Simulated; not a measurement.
# Run report: Sr2CdSe3, single-point calculation

System: Sr2CdSe3 (I4/mmm, 6 atoms in the cell).
Method: DFT, PBE, plane waves, PAW, no spin polarisation.

The structure was built on a prototype by a generator; it need not be a known phase. The geometry comes from this level: PBE. It belongs to a series of runs on one base structure; here: volume -3%.

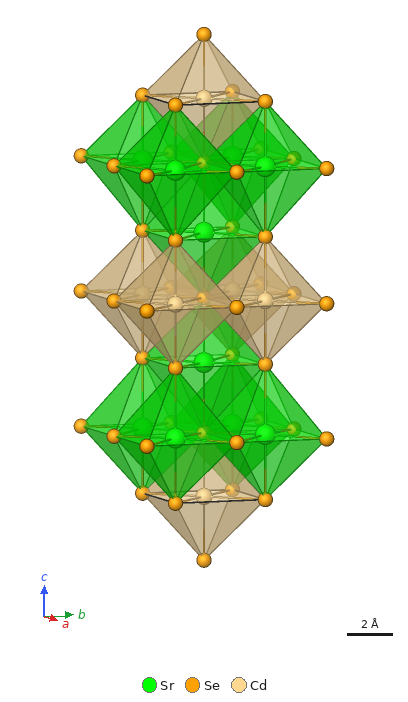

**Figure 1.** The input geometry (polyhedral view of the cell 2 times as large as that of the calculation, set on its symmetry axes, seen slightly off an axis; polyhedra are completed across the faces of the cell). An atom can appear more than once, as a periodic image.

**Input file**
```yaml
crystal:
  lattice:
    - [-2.1573804962, 2.1573804962, 9.0322195261]
    - [2.1573804962, -2.1573804962, 9.0322195261]
    - [2.1573804962, 2.1573804962, -9.0322195261]
  atoms:
    - { symbol: Sr, position: [0.8363204094, 0.8363204094, 0.0] }
    - { symbol: Se, position: [0.6603391396, 0.6603391396, 0.0] }
    - { symbol: Sr, position: [0.1636795906, 0.1636795906, 0.0] }
    - { symbol: Se, position: [0.0, 0.0, 0.0] }
    - { symbol: Cd, position: [0.5, 0.5, 0.0] }
    - { symbol: Se, position: [0.3396608604, 0.3396608604, 0.0] }
kpoints:
  mp_grid: { grid: [8, 8, 8] }
hamiltonian:
  xc: pbe
scf:
  occupations: { method: fixed }
  n_extra_bands: 5
output:
  forces: true
  stress: true
  eigenvalues: true
```

Command:
```bash
dft run input.yaml --threads 2 --pin off --max-ram 3686MiB --backend cpu --events-out ev --progress --plain --runs-dir out
```

**The program's output**
```
basis.fft_grid_basis auto: the FFT boxes are laid along the combinations [[1, 0, 1], [0, 1, 1], [0, 0, 1]] of the cell's own vectors, 4.315, 4.315 and 9.534 Å long. The dense box has 30×30×64 points. Along the cell's own vectors, as sized, it would have 64×64×64, 4.55 times as many. Of the 16 symmetry operations that the crystal satisfies within crystal.symmetry.tolerance (time reversal apart; of a slab, those that keep its plane) the dense box along the cell's own vectors carries 16, and the one as laid loses 12 of those. basis.fft_grid_basis: typed keeps the cell's own vectors: state it where this run's energies or levels are differenced outside the engine with another run's, or held beside a run that keeps those vectors.
scf.n_extra_bands = 5 over 44 filled bands (N_el = 88.0): the run solves 49 bands
Engine: dft, aarch64-unknown-linux-gnu
Pseudopotentials: kind: paw
Pseudopotential: Sr, paw, valence charge 10, recommended cutoff 420 eV (normal), Sr.paw
Pseudopotential: Se, paw, valence charge 16, recommended cutoff 420 eV (normal), Se.paw
Pseudopotential: Cd, paw, valence charge 20, recommended cutoff 420 eV (normal), Cd.paw
Functional definition: PBE
  parameter kappa = 0.804
  parameter beta = 0.06672455060314922
  exchange = pbe_x(kappa = kappa, mu = beta*pi^2/3)
  correlation = pbe_c(beta = beta)
Crystal: 6 atoms, lattice volume = 168.154 Å³
Basis set: ecut = 420 eV, 3247 PW (Γ), FFT grids on a1+a3, a2+a3, a3, exchange–correlation on 60×60×128 points (8 copies of the dense FFT grid, shifted against one another)
Bands: 49, of which v1, the nominal top of the filled ones, is band 44 counted from 1 (43 counted from 0)
Symmetry: 16 space group operations
Space group: I4/mmm (ITA 139), of the structure as read, at distance tolerance 5.5e-5 Å
k-points: 59 of 512
Non-local potential: Sr, projectors of the file, l = 0: 3, l = 1: 2, l = 2: 2
Non-local potential: Se, projectors of the file, l = 0: 2, l = 1: 2, l = 2: 3, l = 3: 1
Non-local potential: Cd, projectors of the file, l = 0: 3, l = 1: 2, l = 2: 2, l = 3: 1
PAW form: soft (Blöchl's): semilocal exchange-correlation on the pseudo side does not see the compensation charge
PAW one-centre angular grid: Sr, 110 points (default); XC on 64 Gauss nodes
PAW one-centre angular grid: Se, 590 points (default); XC on 64 Gauss nodes
PAW one-centre angular grid: Cd, 590 points (default); XC on 64 Gauss nodes
Initial density: superposition of atomic densities (neutral atoms: chi_scale 0, normalization atom), corrected by the library's trained network
Initial wavefunctions: pseudopotential atomic-orbital guess
Functional: x = pbe(κ = 0.804, μ = 0.2195149727645171), c = pbe(β = 0.06672455060314922)
SCF iter   1: F=—  HF=-31759.041122 eV  |F-HF|=—  |Δ(HF+E_count)|=         —  Δρ=5.51e-4  dr2=2.45e-3  ethr=1.77e-3  ⟨swp⟩=5.0  Hψ=9853  notcnv=0  defer=122
preconditioner: auto → Resta (q_TF=auto, 2.449 Å⁻¹)  ε∞=3.7  [insulator: Δε(μ)=0.867 eV  Ē_g=11.875 eV  n_scr=42 (ndim 8)  ℏωp=19.4 eV  f_vac=0.021  ε∞_Penn≈3.7]
SCF iter   2: F=—  HF=-31759.046331 eV  |F-HF|=—  |Δ(HF+E_count)|=   5.21e-3  Δρ=3.29e-4  dr2=2.82e-4  ethr=2.79e-6  ⟨swp⟩=3.1  Hψ=7288  notcnv=0  defer=176
SCF iter   3: F=—  HF=-31759.046364 eV  |F-HF|=—  |Δ(HF+E_count)|=   3.33e-5  Δρ=1.86e-4  dr2=7.89e-5  ethr=3.21e-7  ⟨swp⟩=2.0  Hψ=3806  notcnv=0  defer=176
SCF iter   4: F=—  HF=-31759.046380 eV  |F-HF|=—  |Δ(HF+E_count)|=   1.60e-5  Δρ=3.95e-5  dr2=4.38e-6  ethr=8.97e-8  ⟨swp⟩=2.0  Hψ=5193  notcnv=0  defer=158
SCF iter   5: F=—  HF=-31759.046380 eV  |F-HF|=—  |Δ(HF+E_count)|=   3.10e-7  Δρ=1.95e-5  dr2=8.54e-7  ethr=4.97e-9  ⟨swp⟩=2.0  Hψ=5193  notcnv=0  defer=161
SCF iter   6: F=-31759.046380 eV  HF=-31759.046380 eV  |F-HF|=2.18e-8  |Δ(HF+E_count)|=   3.43e-7  Δρ=6.35e-6  dr2=8.63e-8  ethr=1.14e-10  ⟨swp⟩=12.7  Hψ=18136  notcnv=0
SCF 1 converged in 6 iterations: F = -31759.046380 eV  dr2 = 8.63e-8
  greatest PAW one-centre occupation: 1.000 electrons in one spin orbital (limit 2), on the Cd atom at site 4 (counted from 0), in its partial waves of l = 0
```

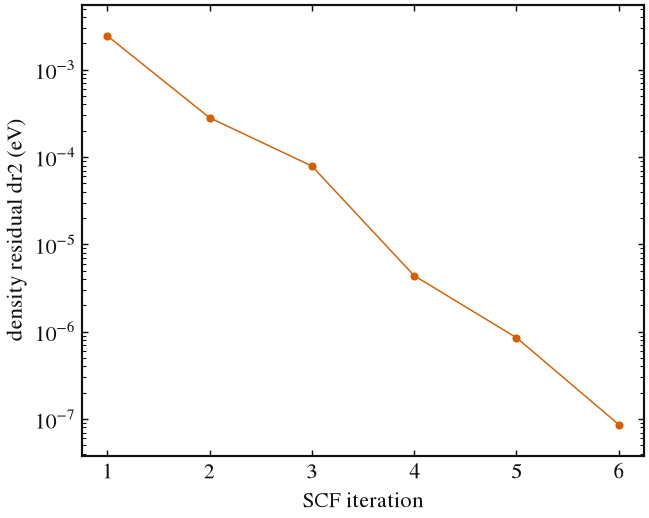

**Figure 2.** Convergence of the self-consistent field: density residual dr2 against the SCF iteration. The residual falls at every step.

```
SCF converged after 6 iterations
Free energy (F): -31759.046380 eV
Harris-Foulkes:  -31759.046380 eV  (|F-HF|=2.18e-8)
Internal energy: -31759.046380 eV  (E = F + TS)
E sigma→0 (E₀):  -31759.046380 eV
Fermi energy:    7.641290 eV
--- Per-component energies (eV) ---
  E_band       = -1784.397431
  E_kinetic    = 1355.557859
  E_local      = -13015.200369  (includes V_loc(G=0)·N_el)
  E_nonlocal   = -1350.716516
  E_hartree    = 6017.081196
  E_xc         = -838.974491
  E_vxc        = -844.133543  (∫ρ·V_xc dr)
  E_paw        = -15206.343723  (= ΣΔE_a)
  E_vpaw       = 35.950002  (= ΣTr[D̂ρ^β])
  E_aug_tail   = -0.001745  (compensation charges beyond the density's cutoff)
  E_ewald      = -8720.448592
  E_smearing   = -0.000000  (= −TS)
  E_closure    = -0.000000  (closes the sum)
  Σ components = -31759.046380   (vs F -31759.046380, Δ=0.00e0)
--- Forces (eV/Å), atoms counted from 1 ---
  atom   1  Sr     0.00000000    -0.00000000    -0.04992582
  atom   2  Se     0.00000000    -0.00000000     0.00926682
  atom   3  Sr     0.00000000    -0.00000000     0.04992582
  atom   4  Se     0.00000000     0.00000000     0.00000000
  atom   5  Cd     0.00000000     0.00000000    -0.00000000
  atom   6  Se    -0.00000000    -0.00000000    -0.00926682
  max |Σ_I F_I| component: 4.77e-18 eV/Å
--- Stress (GPa, compression-positive) ---
        1.418010       0.000000       0.000000
        0.000000       1.418010       0.000000
        0.000000       0.000000       1.492056
  P = ⅓ Tr σ = 1.4427 GPa (14.427 kbar)
--- Band table (eV; the first three rows and the last of 59) ---
  k-point 0: bands = ["-94.0214", "-55.0947", "-55.0947", "-55.0814", "-38.3730", "-38.3717", "-38.3376", "-38.3376", "-38.3177", "-38.3177", "-38.3177", "-38.3177", "-38.2980", "-38.2980", "-38.2782", "-38.2755", "-38.2755", "-38.2701", "-38.2701", "-26.2502", "-26.2411", "-8.4558", "-8.3225", "-8.3058", "-8.3058", "-8.2681", "-8.2681", "-4.1098", "-3.7476", "-3.5547", "0.0417", "0.0860", "0.1089", "0.1089", "0.1372", "4.9906", "5.1516", "6.5382", "6.5382", "7.0385", "7.0385", "7.4433", "7.4966", "7.4966", "8.4880", "9.9386", "10.7211", "11.8162", "12.1299"]
  k-point 1: bands = ["-94.0214", "-55.0947", "-55.0947", "-55.0814", "-38.3730", "-38.3716", "-38.3376", "-38.3376", "-38.3177", "-38.3177", "-38.3177", "-38.3177", "-38.2980", "-38.2980", "-38.2782", "-38.2755", "-38.2755", "-38.2701", "-38.2701", "-26.2479", "-26.2402", "-8.4535", "-8.3741", "-8.3239", "-8.3095", "-8.2913", "-8.2831", "-3.9754", "-3.6380", "-3.4929", "0.0461", "0.0576", "0.1002", "0.1042", "0.1327", "4.5959", "5.1982", "6.2615", "6.4354", "6.5016", "6.7406", "6.9421", "7.3090", "7.3291", "9.4067", "10.6922", "11.4098", "11.7195", "12.3021"]
  k-point 2: bands = ["-94.0214", "-55.0948", "-55.0948", "-55.0814", "-38.3730", "-38.3716", "-38.3376", "-38.3376", "-38.3177", "-38.3177", "-38.3177", "-38.3177", "-38.2980", "-38.2980", "-38.2782", "-38.2756", "-38.2756", "-38.2701", "-38.2701", "-26.2425", "-26.2380", "-8.4600", "-8.4217", "-8.3675", "-8.3568", "-8.3193", "-8.2975", "-3.7483", "-3.5033", "-3.4117", "0.0115", "0.0843", "0.0927", "0.1013", "0.1574", "4.2919", "5.2706", "5.5809", "5.7146", "6.1284", "6.3226", "7.0456", "7.0475", "7.1445", "10.1293", "10.9704", "12.3618", "12.4013", "12.8678"]
  k-point 58: bands = ["-94.0214", "-55.0947", "-55.0947", "-55.0814", "-38.3730", "-38.3717", "-38.3377", "-38.3376", "-38.3177", "-38.3177", "-38.3177", "-38.3177", "-38.2980", "-38.2980", "-38.2782", "-38.2755", "-38.2755", "-38.2701", "-38.2701", "-26.2502", "-26.2411", "-8.4190", "-8.3627", "-8.3061", "-8.3061", "-8.2677", "-8.2677", "-3.9079", "-3.8916", "-3.6256", "0.0417", "0.0860", "0.1088", "0.1088", "0.1404", "5.2348", "5.4657", "6.2815", "6.5385", "6.5385", "7.2283", "7.2283", "7.2672", "7.2672", "9.2116", "9.9003", "10.8086", "11.6334", "12.5688"]
```

**Results in brief**

- outcome: converged
- space group (tolerance 0.01 Å): I4/mmm (139)
- electrons treated: 88
- free energy: −31759.0464 eV
- Fermi energy: 7.641 eV
- gap on the k-point mesh: 0.85 eV
- pressure: 1.44 GPa
- largest force (length of the vector): 0.050 eV/Å
- hardware: 2 threads of Arm Neoverse V1, 24 GiB of memory available, shared host
- wall time: 17 s (CPU time 33 s)
- peak memory: 0.64 GiB
